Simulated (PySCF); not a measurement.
## Electronic structure of C₅H₅O₂Se (SMILES O=COC1=C[Se][CH]C1) (doublet) in real space

Input

```
{"job": {"kind": "epr", "basis": "pcH-1"}, "charge": 0, "multiplicity": 2}
O      2.189069     1.815445     0.734922
C      2.258873     1.077630    -0.202909
O      1.349147     0.212441    -0.633322
C      0.127310     0.033661    -0.019772
C     -0.336850     0.637310     1.080789
Se    -2.068125     0.081517     1.537822
C     -1.971135    -1.130368     0.150326
C     -0.762174    -0.963824    -0.702388
H      3.129289     1.008483    -0.877244
H      0.171901     1.376994     1.671594
H     -2.859032    -1.617067    -0.207503
H     -0.230422    -1.916098    -0.831687
H     -1.002240    -0.615638    -1.718357
```

Launched as:

```sh
OMP_NUM_THREADS=1 python probes_run.py task.json out
```

Geometry: GFN2-xTB.

Level of theory: UKS B3LYP, def2-TZVP-core on Se, pcH-1 on C H O, non-relativistic, mean-field spin-orbit, GIAO (PySCF).

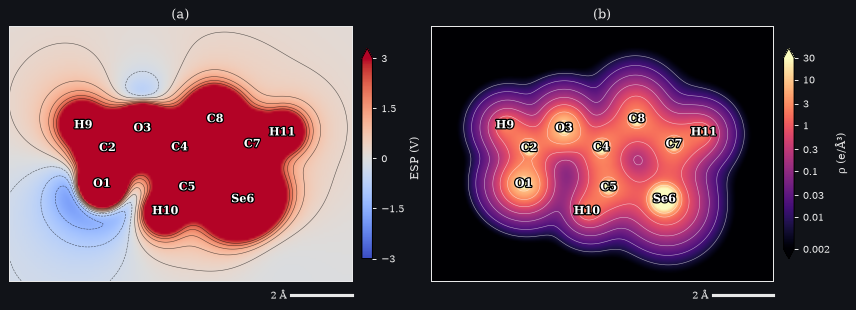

Figure 1. (a) molecular electrostatic potential; (b) total electron density on the plane of atoms C2, O3 and C4.

Q: Read the bonding off the picture.

A: The section cuts through O, C, Se and H sites.
C–O (1.20 Å): ρ is about 3.4 e/Å³ halfway.
C–C (1.34 Å): ρ is about 2.3 e/Å³ halfway.
C–Se (1.84 Å): the density is about 1.2 e/Å³ at the midpoint.
C–H (1.07 Å): the density is about 2 e/Å³ at the midpoint.
C–O (1.33 Å): ρ at the midpoint is about 2.5 e/Å³.
Outside the dense part of the molecule the potential is most negative (−1.8 V) near O1.

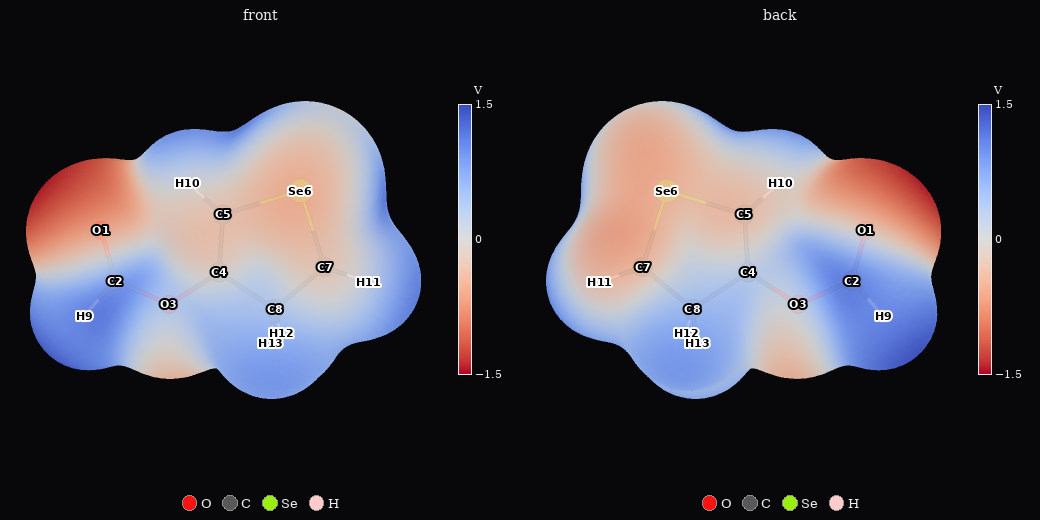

Figure 2. The electrostatic potential painted on the density surface at 0.002 e/bohr³, seen from the front and from behind; the colour scale runs from red (negative) to blue (positive).

Q: Describe the electrostatic potential map.

A: The most negative region (about −1.4 V) lies over O1, the most positive (about +1.3 V) over H9. O1 is the likeliest acceptor of a hydrogen bond.

Time and hardware: the PySCF run behind this (13 atoms in its input) took 4.1 min on one thread of Arm Neoverse V2, with a peak memory of 1.3 GiB. The host was shared with other jobs.
